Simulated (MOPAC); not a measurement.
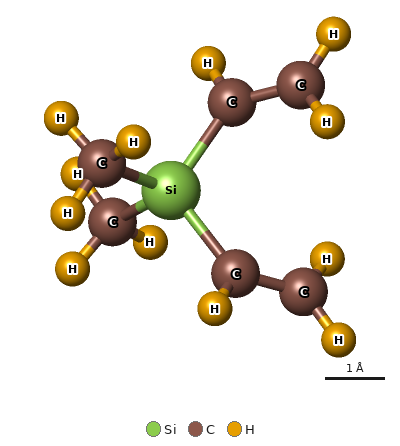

**Figure 1.** The input geometry (ball-and-stick view, seen on its broad side). Bond lengths as drawn: C–C 1.32 Å, C–H 1.08 to 1.09 Å and C–Si 1.89 to 1.91 Å.

# Run report: C6H12Si, excited-state calculation (part 1 of 2)

- system: C6H12Si (Si(vinyl)2Me2), SMILES C=C[Si](C)(C)C=C
- method: PM7, closed shell, dispersion built in (MOPAC 23.2.5)

The geometry comes from this level: GFN2-xTB.

## Output
```
MOPAC v23.2.5
PM7 CALCULATION RESULTS

 *  PM7        - The PM7 Hamiltonian to be used
 *  SINGLET    - SPIN STATE DEFINED AS A SINGLET
 *  C.I.=(N,M) - 5 DOUBLY FILLED LEVELS USED IN A C.I. INVOLVING 10 M.O.'S
 *  ROOT       - IN A C.I. CALCULATION, ROOT "2" TO BE OPTIMIZED.
 *  1SCF       - DO 1 SCF AND THEN STOP
 *  PECI       - SINGLE AND PAIRED ELECTRON EXCITATIONS ONLY
 *  THREADS=1  - MULTI-THREADING NOT USED
 *  AUX        - OUTPUT AUXILIARY INFORMATION
 *  MECI       - M.E.C.I. WORKING TO BE PRINTED
PM7 ROOT=2 1SCF C.I.=(10,5) SINGLET PECI MECI THREADS=1 AUX(PRECISION=6)
 Si(vinyl)2Me2, PM7
 C=C[Si](C)(C)C=C
   ATOM   CHEMICAL          X               Y               Z
  NUMBER   SYMBOL      (ANGSTROMS)     (ANGSTROMS)     (ANGSTROMS)

     1      Si         -0.38725000  *  -0.01901000  *  -0.26511000  *
     2       C         -0.40572000  *  -0.07237000  *   1.62861000  *
     3       C          0.53986000  *  -0.61482000  *   2.37888000  *
     4       H         -1.26094000  *   0.36786000  *   2.12864000  *
     5       H          1.41652000  *  -1.06463000  *   1.94180000  *
     6       H          0.49098000  *  -0.63356000  *   3.45779000  *
     7       C          1.39159000  *   0.00377000  *  -0.91679000  *
     8       C          2.38678000  *   0.67572000  *  -0.35977000  *
     9       H          1.60323000  *  -0.56789000  *  -1.81311000  *
    10       H          2.24108000  *   1.25979000  *   0.53476000  *
    11       H          3.38976000  *   0.67506000  *  -0.76077000  *
    12       C         -1.30432000  *   1.55643000  *  -0.83352000  *
    13       H         -0.77589000  *   2.45286000  *  -0.52461000  *
    14       H         -2.30466000  *   1.60181000  *  -0.41450000  *
    15       H         -1.40020000  *   1.58848000  *  -1.91405000  *
    16       C         -1.26829000  *  -1.56357000  *  -0.95967000  *
    17       H         -2.31155000  *  -1.58903000  *  -0.66134000  *
    18       H         -0.80321000  *  -2.47732000  *  -0.60252000  *
    19       H         -1.23778000  *  -1.57955000  *  -2.04469000  *

          CARTESIAN COORDINATES

    NO.       ATOM           X           Y           Z

     1        Si         -0.3873     -0.0190     -0.2651
     2         C         -0.4057     -0.0724      1.6286
     3         C          0.5399     -0.6148      2.3789
     4         H         -1.2609      0.3679      2.1286
     5         H          1.4165     -1.0646      1.9418
     6         H          0.4910     -0.6336      3.4578
     7         C          1.3916      0.0038     -0.9168
     8         C          2.3868      0.6757     -0.3598
     9         H          1.6032     -0.5679     -1.8131
    10         H          2.2411      1.2598      0.5348
    11         H          3.3898      0.6751     -0.7608
    12         C         -1.3043      1.5564     -0.8335
    13         H         -0.7759      2.4529     -0.5246
    14         H         -2.3047      1.6018     -0.4145
    15         H         -1.4002      1.5885     -1.9141
    16         C         -1.2683     -1.5636     -0.9597
    17         H         -2.3115     -1.5890     -0.6613
    18         H         -0.8032     -2.4773     -0.6025
    19         H         -1.2378     -1.5795     -2.0447

           Empirical Formula: C6 H12 Si  =    19 atoms

      MOLECULAR POINT GROUP   :   C2

 SINGLET STATE CALCULATION

      RHF CALCULATION, NO. OF DOUBLY OCCUPIED LEVELS = 20

 -------------------------------------------------------------------------------
 PM7 ROOT=2 1SCF C.I.=(10,5) SINGLET PECI MECI THREADS=1 AUX(PRECISION=6)
 Si(vinyl)2Me2, PM7
 C=C[Si](C)(C)C=C

     1SCF WAS SPECIFIED, SO BFGS WAS NOT USED
     SCF FIELD WAS ACHIEVED

                              PM7 CALCULATION

          FINAL HEAT OF FORMATION =        114.58488 KCAL/MOL =     479.42315 KJ/MOL

          COSMO AREA              =        171.29 SQUARE ANGSTROMS
          COSMO VOLUME            =        175.75 CUBIC ANGSTROMS

          IONIZATION POTENTIAL    =         10.276486 EV          STATE:   2 SINGLET A
          HOMO LUMO ENERGIES (EV) =        -10.276  0.812
          NO. OF FILLED LEVELS    =         20
          MOLECULAR WEIGHT        =        112.2463         POINT GROUP:  C2

          MOLECULAR DIMENSIONS (Angstroms)

            Atom       Atom       Distance
            H    17    H    11     6.13522
            H     6    H    15     6.05372
            H    18    H    13     4.11718

          SCF CALCULATIONS        =          1

          WALL-CLOCK TIME         =      0.164 SECONDS
          COMPUTATION TIME        =      0.164 SECONDS

   ATOM   CHEMICAL          X               Y               Z
  NUMBER   SYMBOL      (ANGSTROMS)     (ANGSTROMS)     (ANGSTROMS)

     1      Si         -0.38725000  *  -0.01901000  *  -0.26511000  *
     2       C         -0.40572000  *  -0.07237000  *   1.62861000  *
     3       C          0.53986000  *  -0.61482000  *   2.37888000  *
     4       H         -1.26094000  *   0.36786000  *   2.12864000  *
     5       H          1.41652000  *  -1.06463000  *   1.94180000  *
     6       H          0.49098000  *  -0.63356000  *   3.45779000  *
     7       C          1.39159000  *   0.00377000  *  -0.91679000  *
     8       C          2.38678000  *   0.67572000  *  -0.35977000  *
     9       H          1.60323000  *  -0.56789000  *  -1.81311000  *
    10       H          2.24108000  *   1.25979000  *   0.53476000  *
    11       H          3.38976000  *   0.67506000  *  -0.76077000  *
    12       C         -1.30432000  *   1.55643000  *  -0.83352000  *
    13       H         -0.77589000  *   2.45286000  *  -0.52461000  *
    14       H         -2.30466000  *   1.60181000  *  -0.41450000  *
    15       H         -1.40020000  *   1.58848000  *  -1.91405000  *
    16       C         -1.26829000  *  -1.56357000  *  -0.95967000  *
    17       H         -2.31155000  *  -1.58903000  *  -0.66134000  *
    18       H         -0.80321000  *  -2.47732000  *  -0.60252000  *
    19       H         -1.23778000  *  -1.57955000  *  -2.04469000  *

                             CARTESIAN COORDINATES

   1   Si       -0.387250000    -0.019010000    -0.265110000
   2    C       -0.405720000    -0.072370000     1.628610000
   3    C        0.539860000    -0.614820000     2.378880000
   4    H       -1.260940000     0.367860000     2.128640000
   5    H        1.416520000    -1.064630000     1.941800000
   6    H        0.490980000    -0.633560000     3.457790000
   7    C        1.391590000     0.003770000    -0.916790000
   8    C        2.386780000     0.675720000    -0.359770000
   9    H        1.603230000    -0.567890000    -1.813110000
  10    H        2.241080000     1.259790000     0.534760000
  11    H        3.389760000     0.675060000    -0.760770000
  12    C       -1.304320000     1.556430000    -0.833520000
  13    H       -0.775890000     2.452860000    -0.524610000
  14    H       -2.304660000     1.601810000    -0.414500000
  15    H       -1.400200000     1.588480000    -1.914050000
  16    C       -1.268290000    -1.563570000    -0.959670000
  17    H       -2.311550000    -1.589030000    -0.661340000
  18    H       -0.803210000    -2.477320000    -0.602520000
  19    H       -1.237780000    -1.579550000    -2.044690000

           Empirical Formula: C6 H12 Si  =    19 atoms

      MOLECULAR POINT GROUP   :   C2

                  EIGENVALUES
 -27.96895 -26.61892 -25.46839 -24.32139 -19.81395 -19.46659 -16.45996 -15.37957
 -14.45610 -14.24687 -14.19917 -13.58974 -13.56905 -13.22231 -12.19977 -11.65558
 -11.09633 -10.64891 -10.55294 -10.27649   0.81215   0.99762   1.63345   1.76278
   2.07050   5.72135   5.77238   5.99071   5.99384   6.00190   6.04012   6.08387
   6.09527   6.60276   6.66129   6.66948   6.69538   7.15941   7.19956   7.49674
  23.22023  23.28969  23.90794  23.95099  24.05129

              NET ATOMIC CHARGES AND DIPOLE CONTRIBUTIONS

  ATOM NO.   TYPE          CHARGE      No. of ELECS.   s-Pop       p-Pop       d-Pop
    1         Si           0.466847        3.5332     0.79574     2.50526     0.23215
    2          C          -0.287191        4.2872     1.09910     3.18809
    3          C          -0.468354        4.4684     1.09267     3.37569
    4          H           0.187827        0.8122     0.81217
    5          H           0.174049        0.8260     0.82595
    6          H           0.180075        0.8199     0.81993
    7          C          -0.271187        4.2712     1.09971     3.17148
    8          C          -0.436489        4.4365     1.09263     3.34385
    9          H           0.181903        0.8181     0.81810
   10          H           0.168978        0.8310     0.83102
   11          H           0.173461        0.8265     0.82654
   12          C          -0.529540        4.5295     1.04512     3.48442
   13          H           0.162270        0.8377     0.83773
   14          H           0.164680        0.8353     0.83532
   15          H           0.167396        0.8326     0.83260
   16          C          -0.529541        4.5295     1.04489     3.48465
   17          H           0.166145        0.8339     0.83385
   18          H           0.162700        0.8373     0.83730
   19          H           0.165970        0.8340     0.83403
 DIPOLE           X         Y         Z       TOTAL
 POINT-CHG.    -2.294     0.012    -1.837     2.939
 HYBRID         0.084    -0.000     0.074     0.112
 SUM           -2.210     0.012    -1.763     2.827

          ATOMIC ORBITAL ELECTRON POPULATIONS

     Atom    s        px        py        pz      x^2-y^2     xz        z^2       yz        xy
    1 Si   0.79574   0.80650   0.93117   0.76759   0.04849   0.04005   0.05499   0.03979   0.04884
    2  C   1.09910   1.07954   1.18246   0.92609
    3  C   1.09267   1.12296   1.20953   1.04320
    4  H   0.81217
    5  H   0.82595
    6  H   0.81993
    7  C   1.09971   0.97684   1.13531   1.05933
    8  C   1.09263   1.04423   1.15665   1.14298
    9  H   0.81810
   10  H   0.83102
   11  H   0.82654
   12  C   1.04512   1.15831   1.16504   1.16107
   13  H   0.83773
   14  H   0.83532
   15  H   0.83260
   16  C   1.04489   1.15980   1.16605   1.15880
   17  H   0.83385
   18  H   0.83730
   19  H   0.83403

          MULTI-ELECTRON CONFIGURATION INTERACTION CALCULATION

          COMPONENT OF SPIN  =  0.0

           NO OF CONFIGURATIONS CONSIDERED = 76

 CONFIGURATIONS CONSIDERED IN C.I.
 M.O. NUMBER :        16  17  18  19  20  21  22  23  24  25
          ENERGY

              1        1   1   1   1   1   0   0   0   0   0
          0.0000       1   1   1   1   1   0   0   0   0   0

              2        1   1   1   1   1   0   0   0   0   0
          5.8407       1   1   1   1   0   1   0   0   0   0

              3        1   1   1   1   1   0   0   0   0   0
          5.8067       1   1   1   1   0   0   1   0   0   0

              4        1   1   1   1   1   0   0   0   0   0
          6.4027       1   1   1   1   0   0   0   1   0   0

              5        1   1   1   1   1   0   0   0   0   0
          6.6819       1   1   1   1   0   0   0   0   1   0

              6        1   1   1   1   1   0   0   0   0   0
          7.0843       1   1   1   1   0   0   0   0   0   1

              7        1   1   1   1   1   0   0   0   0   0
          5.9705       1   1   1   0   1   1   0   0   0   0

              8        1   1   1   1   1   0   0   0   0   0
          6.0735       1   1   1   0   1   0   1   0   0   0

              9        1   1   1   1   1   0   0   0   0   0
          6.6762       1   1   1   0   1   0   0   1   0   0

             10        1   1   1   1   1   0   0   0   0   0
          6.9000       1   1   1   0   1   0   0   0   1   0

             11        1   1   1   1   1   0   0   0   0   0
          7.3133       1   1   1   0   1   0   0   0   0   1

             12        1   1   1   1   1   0   0   0   0   0
          5.9027       1   1   0   1   1   1   0   0   0   0

             13        1   1   1   1   1   0   0   0   0   0
          6.0825       1   1   0   1   1   0   1   0   0   0

             14        1   1   1   1   1   0   0   0   0   0
          6.5455       1   1   0   1   1   0   0   1   0   0

             15        1   1   1   1   1   0   0   0   0   0
          6.6947       1   1   0   1   1   0   0   0   1   0

             16        1   1   1   1   1   0   0   0   0   0
          7.0646       1   1   0   1   1   0   0   0   0   1

             17        1   1   1   1   1   0   0   0   0   0
          6.4276       1   0   1   1   1   1   0   0   0   0

             18        1   1   1   1   1   0   0   0   0   0
          6.5449       1   0   1   1   1   0   1   0   0   0

             19        1   1   1   1   1   0   0   0   0   0
          6.9163       1   0   1   1   1   0   0   1   0   0

             20        1   1   1   1   1   0   0   0   0   0
          7.2676       1   0   1   1   1   0   0   0   1   0

             21        1   1   1   1   1   0   0   0   0   0
          7.5773       1   0   1   1   1   0   0   0   0   1

             22        1   1   1   1   1   0   0   0   0   0
          7.4064       0   1   1   1   1   1   0   0   0   0

             23        1   1   1   1   1   0   0   0   0   0
          7.7209       0   1   1   1   1   0   1   0   0   0

             24        1   1   1   1   1   0   0   0   0   0
          7.2414       0   1   1   1   1   0   0   1   0   0

             25        1   1   1   1   1   0   0   0   0   0
          7.6551       0   1   1   1   1   0   0   0   1   0

             26        1   1   1   1   1   0   0   0   0   0
          8.1774       0   1   1   1   1   0   0   0   0   1

             27        1   1   1   1   0   1   0   0   0   0
          5.8407       1   1   1   1   1   0   0   0   0   0

             28        1   1   1   1   0   1   0   0   0   0
         11.7995       1   1   1   1   0   1   0   0   0   0

             29        1   1   1   1   0   0   1   0   0   0
          5.8067       1   1   1   1   1   0   0   0   0   0

             30        1   1   1   1   0   0   1   0   0   0
         11.7140       1   1   1   1   0   0   1   0   0   0

             31        1   1   1   1   0   0   0   1   0   0
          6.4027       1   1   1   1   1   0   0   0   0   0

             32        1   1   1   1   0   0   0   1   0   0
         14.6101       1   1   1   1   0   0   0   1   0   0

             33        1   1   1   1   0   0   0   0   1   0
          6.6819       1   1   1   1   1   0   0   0   0   0

             34        1   1   1   1   0   0   0   0   1   0
         14.3839       1   1   1   1   0   0   0   0   1   0

             35        1   1   1   1   0   0   0   0   0   1
          7.0843       1   1   1   1   1   0   0   0   0   0
```
